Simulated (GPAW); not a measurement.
# Screening of a field by 1T-MnI2 monolayer, part 2 of 2

How does 1T-MnI2 monolayer screen a perpendicular field?

GPAW 26.7.0; GPAW, PAW setups; layer in a repeated cell with vacuum, relaxation of atoms and in-plane cell (the session's first sound run).

So far. Step 5 (Field on): The dipole is now -0.0443 e Å, against 7.0e-4 in the run without a field.

## 7. In a field

Level of this step: GPAW, PAW setups; slab in vacuum (GPAW).

File run.py:

```python
import json
import numpy as np
from ase import Atoms
from gpaw import GPAW, PW
from gpaw.external import ConstantElectricField

slab = Atoms(
    ['I', 'Mn', 'I'],
    positions=[
        [2.08311, 1.20268, 9.00000],
        [-0.00000, 0.00000, 10.65107],
        [0.00000, 2.40536, 12.30215]],
    cell=[[4.1662, 0.0, 0.0], [-2.08311, 3.60804, 0.0], [0.0, 0.0, 21.3021]],
    pbc=[True, True, False],
    magmoms=[0.0, 4.0, 0.0])

slab.calc = GPAW(mode=PW(400), xc='PBE', kpts={'size': (9, 9, 1), 'gamma': True},
                 occupations={'name': 'fermi-dirac', 'width': 0.05}, nbands='160%',
                 convergence={'density': 1e-05}, maxiter=200,
                 poissonsolver={'dipolelayer': 'xy'},
                 external=ConstantElectricField(0.05, [0, 0, 1]),
                 symmetry={'tolerance': 1e-3}, txt='slab.txt')
result = {}
energy = slab.get_potential_energy()
fermi = slab.calc.get_fermi_level()
v = slab.calc.get_electrostatic_potential().mean((0, 1)) - fermi
n = slab.calc.get_pseudo_density().mean((0, 1))
L = slab.cell[2, 2]
z = np.arange(len(v)) * L / len(v)
low, high = slab.positions[:, 2].min(), slab.positions[:, 2].max()
below, above = np.interp([low - 6.8, high + 6.8], z, v)
slopes = [np.interp(x, z, np.gradient(v, z)) for x in (low - 6.8, high + 6.8)]
eps = np.array([[slab.calc.get_eigenvalues(k, s) for k in range(len(slab.calc.get_ibz_k_points()))]
                for s in range(slab.calc.get_number_of_spins())]) - fermi
top, bottom = eps[eps < 0].max(), eps[eps > 0].min()
dipole = slab.get_dipole_moment()[2]
print(f'energy {energy:.4f} eV, Fermi level {fermi:.4f} eV, dipole {dipole:.5f} e A')
print(f'potential 6.8 A off the faces, from the Fermi level: lower {below:.4f} eV, upper {above:.4f} eV')
print(f'slope of the potential there: lower {slopes[0]:.5f}, upper {slopes[1]:.5f} eV/A')
print(f'nearest levels on the mesh: {top:.4f} and {bottom:.4f} eV')
print('magnetic moment', round(slab.get_magnetic_moment(), 3))
result.update(energy=energy, fermi=fermi, dipole=dipole, below=below, above=above, slopes=slopes, edges=[top, bottom],
              z=z.tolist(), v=v.tolist(), n=n.tolist(), positions=slab.positions.tolist(),
              forces=slab.get_forces(apply_constraint=False).tolist(), moments=slab.get_magnetic_moments().tolist())
json.dump(result, open('result.json', 'w'))
```

Command:

```bash
$ OMP_NUM_THREADS=1 OPENBLAS_NUM_THREADS=1 python run.py
```

Log:

```text
energy -13.9280 eV, Fermi level -2.0162 eV, dipole 0.02213 e A
potential 6.8 A off the faces, from the Fermi level: lower 5.0192 eV, upper 4.7528 eV
slope of the potential there: lower -0.00004, upper 0.00004 eV/A
nearest levels on the mesh: -0.5889 and 0.6166 eV
magnetic moment 5.0
```

The job ended after 4.3 min (1 thread of Arm Neoverse V2, shared host; peak memory 0.47 GiB).

Table of electrostatic potential energy of an electron (without an applied field's), less the Fermi level, planar mean by z:

| z (Å) | electrostatic potential energy of an electron (without an applied field's), less the Fermi level, planar mean (eV) |
| --- | --- |
| 0 | 4.89 |
| 1 | 5.02 |
| 2 | 5.02 |
| 3 | 5.02 |
| 4 | 5.02 |
| 5 | 5.02 |
| 6 | 5.01 |
| 7 | 4.87 |
| 8 | 2.25 |
| 9 | -14.4 |
| 10 | -2.53 |
| 11 | -4.59 |
| 12 | -11.0 |
| 13 | -1.53 |
| 14 | 4.40 |
| 15 | 4.73 |
| 16 | 4.75 |
| 17 | 4.75 |
| 18 | 4.75 |
| 19 | 4.75 |
| 20 | 4.75 |
| 21 | 4.78 |

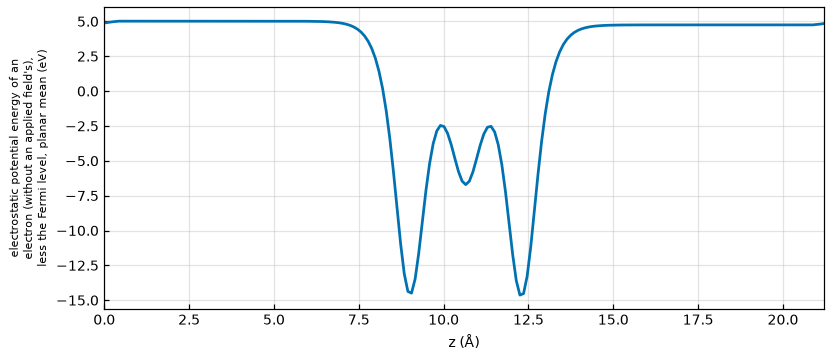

Electrostatic potential energy of an electron (without an applied field's), less the Fermi level, planar mean against z.

## 8. Field on

run.py: that of step 7 with these lines changed.

```diff
@@ -20,3 +20,3 @@
                  poissonsolver={'dipolelayer': 'xy'},
-                 external=ConstantElectricField(0.05, [0, 0, 1]),
+                 external=ConstantElectricField(0.1, [0, 0, 1]),
                  symmetry={'tolerance': 1e-3}, txt='slab.txt')
```

Log:

```text
energy -13.9296 eV, Fermi level -2.0165 eV, dipole 0.04426 e A
potential 6.8 A off the faces, from the Fermi level: lower 5.1528 eV, upper 4.6200 eV
slope of the potential there: lower -0.00004, upper 0.00004 eV/A
nearest levels on the mesh: -0.5888 and 0.6165 eV
magnetic moment 5.0
```

Run time: 4.3 min. Hardware: 1 thread; peak memory 0.47 GiB.

Electrostatic potential energy of an electron (without an applied field's), less the Fermi level, planar mean against z:

| z (Å) | electrostatic potential energy of an electron (without an applied field's), less the Fermi level, planar mean (eV) |
| --- | --- |
| 0 | 4.89 |
| 2 | 5.15 |
| 4 | 5.15 |
| 6 | 5.14 |
| 8 | 2.37 |
| 10 | -2.51 |
| 12 | -11.0 |
| 14 | 4.27 |
| 16 | 4.62 |
| 18 | 4.62 |
| 20 | 4.62 |

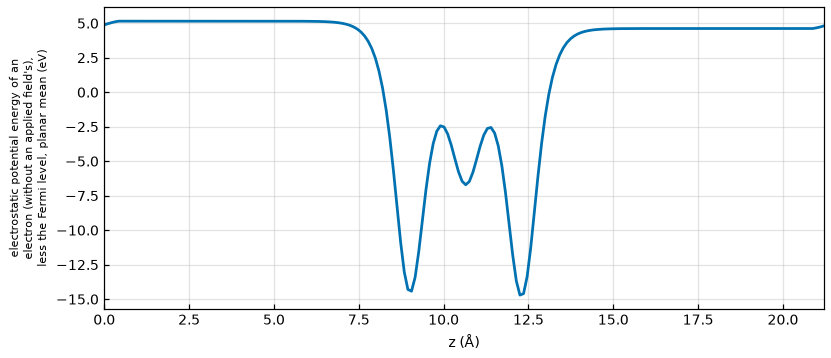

Electrostatic potential energy of an electron (without an applied field's), less the Fermi level, planar mean against z.

The dipole is now 0.0443 e Å, against 7.0e-4 in the run without a field.

## 9. In a field

run.py: that of step 8 with these lines changed.

```diff
@@ -20,3 +20,3 @@
                  poissonsolver={'dipolelayer': 'xy'},
-                 external=ConstantElectricField(0.1, [0, 0, 1]),
+                 external=ConstantElectricField(0.2, [0, 0, 1]),
                  symmetry={'tolerance': 1e-3}, txt='slab.txt')
```

Log:

```text
energy -13.9363 eV, Fermi level -2.0176 eV, dipole 0.08855 e A
potential 6.8 A off the faces, from the Fermi level: lower 5.4211 eV, upper 4.3552 eV
slope of the potential there: lower -0.00004, upper 0.00003 eV/A
nearest levels on the mesh: -0.5884 and 0.6162 eV
magnetic moment 5.0
```

Elapsed: 4.5 min, on 1 thread; peak memory 0.47 GiB.

The dipole is now 0.0885 e Å, against 7.0e-4 in the run without a field.

## 10. In a field

run.py: that of step 9 with these lines changed.

```diff
@@ -20,3 +20,3 @@
                  poissonsolver={'dipolelayer': 'xy'},
-                 external=ConstantElectricField(0.2, [0, 0, 1]),
+                 external=ConstantElectricField(0.3, [0, 0, 1]),
                  symmetry={'tolerance': 1e-3}, txt='slab.txt')
```

Log:

```text
energy -13.9473 eV, Fermi level -2.0194 eV, dipole 0.13286 e A
potential 6.8 A off the faces, from the Fermi level: lower 5.6908 eV, upper 4.0914 eV
slope of the potential there: lower -0.00005, upper 0.00003 eV/A
nearest levels on the mesh: -0.5877 and 0.6156 eV
magnetic moment 5.0
```

It took 4.6 min on 1 thread; peak memory 0.47 GiB.

The electrostatic potential energy of an electron (without an applied field's), less the Fermi level, planar mean oscillates, so the rows of the table below give means over windows of 2 Å about each position, cut where the curve ends. Its maxima inside the range that stand out by 2 % of the span (Å: eV): 1.4: 5.69, 9.9: -2.31, 11.4: -2.68. Its minima: 9.1: -14.1, 10.7: -6.71, 12.2: -15.0.

Electrostatic potential energy of an electron (without an applied field's), less the Fermi level, planar mean against z; means over each step:

| z (Å) | electrostatic potential energy of an electron (without an applied field's), less the Fermi level, planar mean (eV) |
| --- | --- |
| 0 | 5.54 |
| 2 | 5.69 |
| 4 | 5.69 |
| 6 | 5.66 |
| 8 | -0.319 |
| 10 | -6.22 |
| 12 | -7.75 |
| 14 | 3.02 |
| 16 | 4.09 |
| 18 | 4.09 |
| 20 | 4.10 |

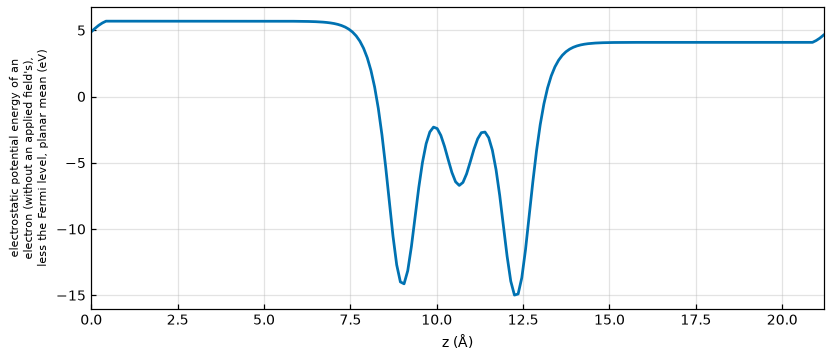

Electrostatic potential energy of an electron (without an applied field's), less the Fermi level, planar mean, plotted against z.

The dipole is now 0.133 e Å, against 7.0e-4 in the run without a field.

## 11. The series

The members are put on one axis.

This step: induced dipole against applied field (GPAW 26.7.0).

Dipole along the normal against field:

| field (V/Å) | dipole along the normal (e·Å) |
| --- | --- |
| -0.200 | -0.0885 |
| -0.100 | -0.0443 |
| -0.050 | -0.0221 |
| 0.000 | 7.0e-4 |
| 0.050 | 0.0221 |
| 0.100 | 0.0443 |
| 0.200 | 0.0885 |
| 0.300 | 0.133 |

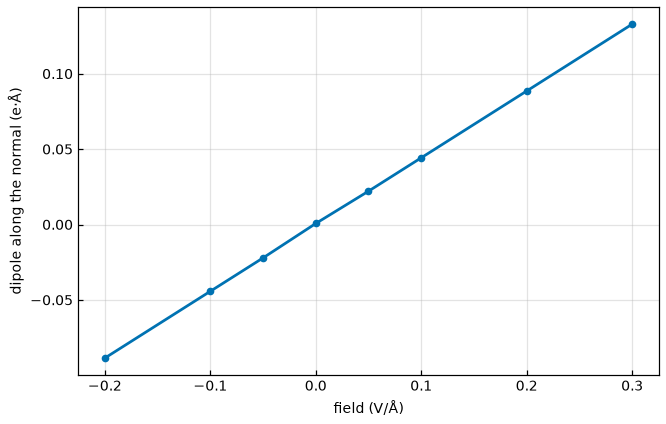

Dipole along the normal, plotted against field.

## 12. A changed run

One more run, with changed settings.

This step: GPAW, PAW setups; slab in vacuum (GPAW 26.7.0).

run.py: that of step 10 with these lines changed.

```diff
@@ -4,3 +4,2 @@
 from gpaw import GPAW, PW
-from gpaw.external import ConstantElectricField
 
@@ -16,7 +15,6 @@
 
-slab.calc = GPAW(mode=PW(400), xc='PBE', kpts={'size': (9, 9, 1), 'gamma': True},
+slab.calc = GPAW(mode=PW(400), xc='PBE', kpts={'size': (1, 1, 1), 'gamma': True},
                  occupations={'name': 'fermi-dirac', 'width': 0.05}, nbands='160%',
-                 convergence={'density': 1e-05}, maxiter=200,
+                 convergence={'density': 1e-05}, maxiter=75,
                  poissonsolver={'dipolelayer': 'xy'},
-                 external=ConstantElectricField(0.3, [0, 0, 1]),
                  symmetry={'tolerance': 1e-3}, txt='slab.txt')
```

Log:

```text
energy -6.5718 eV, Fermi level -1.8892 eV, dipole 0.00070 e A
potential 6.8 A off the faces, from the Fermi level: lower 4.8893 eV, upper 4.8824 eV
slope of the potential there: lower -0.00003, upper 0.00003 eV/A
nearest levels on the mesh: -0.5737 and 0.5838 eV
magnetic moment 5.0
```

Wall time 6.7 s (1 thread); peak memory 0.22 GiB.

The run finished. A setting was moved off its sound value on purpose, so it serves as a test and not as the result.

The fault put into the input: one k-point (kpts = [1, 1]).

The two runs compared:

| quantity | this run | sound run | difference |
| --- | --- | --- | --- |
| upper work function (eV) | 4.8824 | 4.8823 | 5.3e-5 |
| lower work function (eV) | 4.8893 | 4.8893 | 2.7e-5 |
| upper ionisation energy (eV) | 5.4561 | 5.4711 | -0.0150 |
| sum of the site moments (μB) | 4.3733 | 4.4370 | -0.0637 |

## 13. Summary of results

```
work function, upper and lower face (Fermi level placed in the gap by the smearing) : 4.882 and 4.889 eV
ionisation energy from the upper face (highest filled level on the mesh)            : 5.47 eV
electron affinity from the upper face (lowest empty Kohn-Sham level on the mesh)    : 4.27 eV
dipole along the normal                                                             : 7.0e-4 e Å
induced dipole per field                                                            : 0.443 e Å per V/Å
out-of-plane polarisability per area, α/(ε0 A)                                      : 5.33 Å
```

What this shows: The field induces 0.443 e Å per V/Å, a polarisable thickness α/(ε0 A) of 5.33 Å beside 3.30 Å between the outermost nuclei. A perfect conductor would give the distance between its two image planes; a dielectric of thickness t gives t(1 - 1/ε). The levels nearest the Fermi level on the mesh lie 1.21 eV apart, so the slab is gapped there: the smearing puts the Fermi level inside the gap, and from either face the ionisation energy is the work function plus 0.59 eV. Both are Kohn-Sham levels on the mesh, and semilocal gaps are too small, so the affinity tends to come out too large and the ionisation energy too small. The induced dipole is linear in the field over this range. The starting lattice was a guess from atomic radii; the relaxation moved it by 10 %. With elements this heavy, spin-orbit coupling can move band edges by tenths of an eV. The small printed dipole stands for a step of -8.5 meV from the lower to the upper face, and the probes find -7.0 meV; values this small are near the numerical noise of both. One magnetic start was tried; another order may lie lower. The layer's cell and atoms come from the relaxation; spin-orbit coupling and temperature are left out.

[Logs are printed without paths, hosts, clocks, repeated set-up lines and the standing remarks that a program may print on its own settings, such as how far it seeks lower states.]

[Hosts, paths, dates, database ids (printed as entryN), source tags and the programs' standing remarks are cut or masked in the printed files.]
